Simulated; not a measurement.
# CH5NSi: the cost of one run

The runs use an electronic-structure code, Gaussian basis; PBE0-D4/def2-TZVP structures, single points in def2-TZVPP, no counterpoise correction.

Levels: SPW92, PBE-D4, BLYP-D4, r2SCAN-D4, B97M-V, PBE0-D4, B3LYP-D4, r2SCAN0-D4, BHLYP-D4, CAM-B3LYP-D4, wB97X-V, wB97M-V, B2PLYP, PBE-QIDH, RPA on PBE, Hartree-Fock, MP2, CCSD, CCSD(T).

Correlated methods freeze the cores. B3LYP uses VWN-RPA correlation. B2PLYP carries no dispersion term here.

56 further runs of the same task are left out: 56 set aside as unsound or not needed.

## 1. Starting geometry

The complex: 13 atoms, charge 0, spin multiplicity 1.

Atoms are counted from 1 here; the program's logs count them from 0.

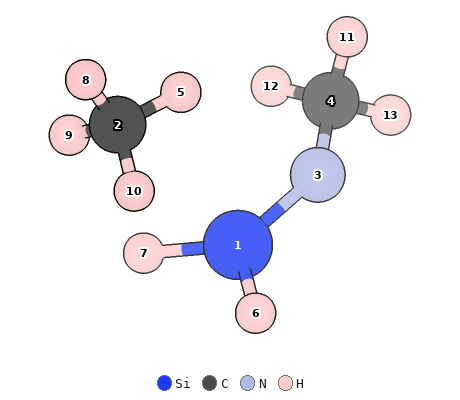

The starting geometry (silicon blue, carbon dark grey, nitrogen light blue, hydrogen pink); atoms are numbered from 1 in the order of the file.

As a file:

```mol
C2H9NSi
  3D, bonds by distance, orders not assigned

 13 11  0  0  0  0  0  0  0  0999 V2000
    0.0015   -0.4704    1.4081 Si  0  0
    0.0726    2.4741   -0.5077 C   0  0
    0.5341   -1.5554    0.3904 N   0  0
   -0.0203   -2.4388   -0.5785 C   0  0
    0.4898    1.5813   -0.9740 H   0  0
    0.9779    0.2392    2.2563 H   0  0
   -1.4096   -0.0530    1.6562 H   0  0
    0.1186    3.3047   -1.2118 H   0  0
   -0.9677    2.2955   -0.2337 H   0  0
    0.6505    2.7268    0.3818 H   0  0
    0.4069   -2.2266   -1.5661 H   0  0
   -1.1146   -2.4044   -0.6750 H   0  0
    0.2604   -3.4730   -0.3460 H   0  0
  1  3  8  0
  1  6  8  0
  1  7  8  0
  2  5  8  0
  2  8  8  0
  2  9  8  0
  2 10  8  0
  3  4  8  0
  4 11  8  0
  4 12  8  0
  4 13  8  0
M  END
```

Its parts: CH₅NSi holds atoms 1, 3, 4, 6, 7, 11, 12, 13; CH₄ holds atoms 2, 5, 8, 9, 10. Each part counts its atoms afresh in its own runs.

## 2. Relaxing CH₅NSi alone

Input file relax-a/in.yaml:

```yaml
crystal:
  periodic: [false, false, false]
  atoms:
    - {symbol: Si, position_ang: [0.001529, -0.470422, 1.408059]}
    - {symbol: N, position_ang: [0.534095, -1.555357, 0.390408]}
    - {symbol: C, position_ang: [-0.020337, -2.438797, -0.578523]}
    - {symbol: H, position_ang: [0.977894, 0.239232, 2.256292]}
    - {symbol: H, position_ang: [-1.409629, -0.052998, 1.656163]}
    - {symbol: H, position_ang: [0.406858, -2.226600, -1.566129]}
    - {symbol: H, position_ang: [-1.114569, -2.404371, -0.675016]}
    - {symbol: H, position_ang: [0.260414, -3.472989, -0.346012]}
basis:
  gaussian: {orbitals: def2-TZVP}
hamiltonian: {xc: pbe0, dispersion: d4}
relax: {f_tol: 0.005, max_steps: 200}
```

Command:

```
$ dft run in.yaml --threads 4 --pin off --events-out ev --progress --plain --max-ram 9574MiB
```

**Question.** How long does this run take on 4 threads of AMD EPYC, shared host?

About 21 s.
